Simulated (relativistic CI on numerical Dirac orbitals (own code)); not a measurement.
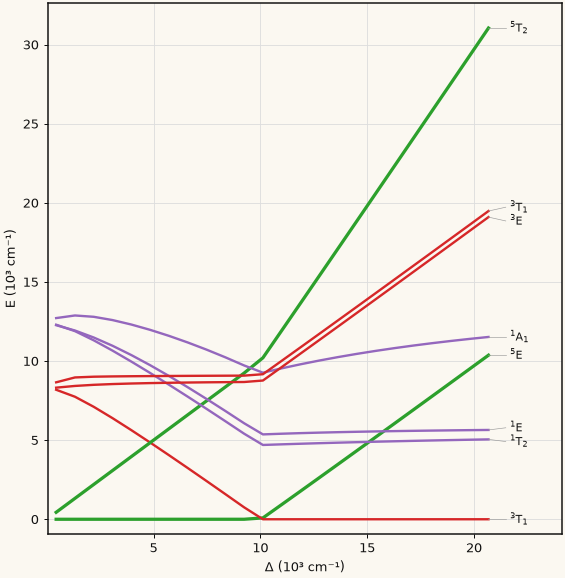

Term energies above the ground term against the cubic field splitting, with B = 440 cm⁻¹, C = 1,620 cm⁻¹. Parametric ligand-field model of a d shell (Racah B and C, crystal field, no spin-orbit coupling), computed by exact diagonalisation. Parity subscripts are left off.

Question: For which dⁿ configuration and site is this Tanabe–Sugano diagram drawn?

Answer: d⁴ in an octahedral field (d⁶ in a tetrahedral field gives the same diagram). The ground state changes: ⁵E from Δ = 440 cm⁻¹, then ³T₁ from Δ = 10,120 cm⁻¹. This is a change of spin, from S = 2.0 to S = 1.0, between Δ = 9,240 cm⁻¹ and Δ = 10,120 cm⁻¹. At Δ = 20,680 cm⁻¹ the lowest spin-allowed transitions from ³T₁ go to ³E at 19,100 cm⁻¹ (524 nm), ³T₁ at 19,500 cm⁻¹ (513 nm) and ³T₂ at 20,000 cm⁻¹ (501 nm).
